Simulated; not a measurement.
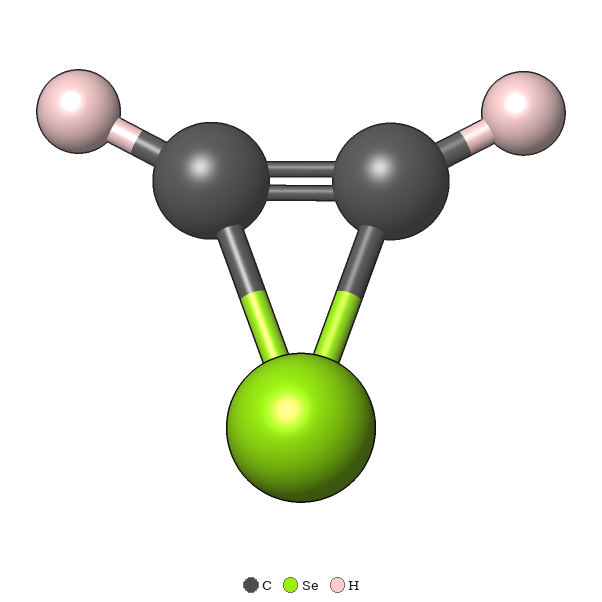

The picture shows the input geometry.

Input file:

```yaml
crystal:
  periodic: [false, false, false]
  atoms:
    - {symbol: C, position_ang: [-0.504252, -0.285482, -0.314334]}
    - {symbol: C, position_ang: [0.371553, 0.510789, 0.148279]}
    - {symbol: Se, position_ang: [0.794951, -1.324835, 0.760649]}
    - {symbol: H, position_ang: [-1.391705, -0.474040, -0.891343]}
    - {symbol: H, position_ang: [0.779353, 1.499866, 0.255449]}
basis:
  gaussian: {orbitals: def2-SVP}
magnetization: {spin_polarized: true, initial_magnetization: 0}
hamiltonian: {xc: {name: revPBE}, dispersion: d4}
md: {timestep: 0.5 fs, n_steps: 50, ensemble: nvt_langevin, temperature: 700, initial_velocities: maxwell_boltzmann, friction: 0.01, seed: 30}
```

Command:

```sh
dft run in.yaml --threads 2 --pin off --events-out ev --progress --plain --max-ram 4352MiB
```

Result (its end):

```
mean field -67437.99503905 eV, -2478.3006065703 hartree, gradient 1.1e-5 eV, S^2 0.000000; 1 other end points of the search recorded, 0 dependent functions left out
the calculation of the forces begins
reference -67437.99507012 eV, -2478.3006077120 hartree; 24, 24 occupied and 46, 46 virtual orbitals, 778 factors
md step    50: t =    25.00 fs  T =   414.5 K  F+E_penalty+E_count = -67438.28643407 eV  E_kin = 0.267920 eV  (30 SCF iters, 3 dispersion substeps)
Total energy: -67438.28646513 eV, -2478.3113162813 hartree
Atom 0 at    -0.496243    -0.165305    -0.228794 Å, force     0.006362    -0.624455    -0.004396 eV/Å
Atom 1 at     0.444855     0.558026     0.267171 Å, force     0.134356     0.701515     0.774182 eV/Å
Atom 2 at     0.828970    -1.348851     0.720750 Å, force     0.158914    -0.126070    -0.061709 eV/Å
Atom 3 at    -1.464899    -0.352671    -0.662041 Å, force    -0.480285     0.112445    -0.367873 eV/Å
Atom 4 at     0.718442     1.539968     0.680642 Å, force     0.180652    -0.063435    -0.340204 eV/Å
Dipole moment:    -0.239081     0.314970    -0.086697 e Å
```

The run converged.

The calculation behind this (5 atoms in its input) needed 76 s on 2 threads of Intel Xeon Platinum 8375C. The host was shared, so the time is rough. The program was a development build.
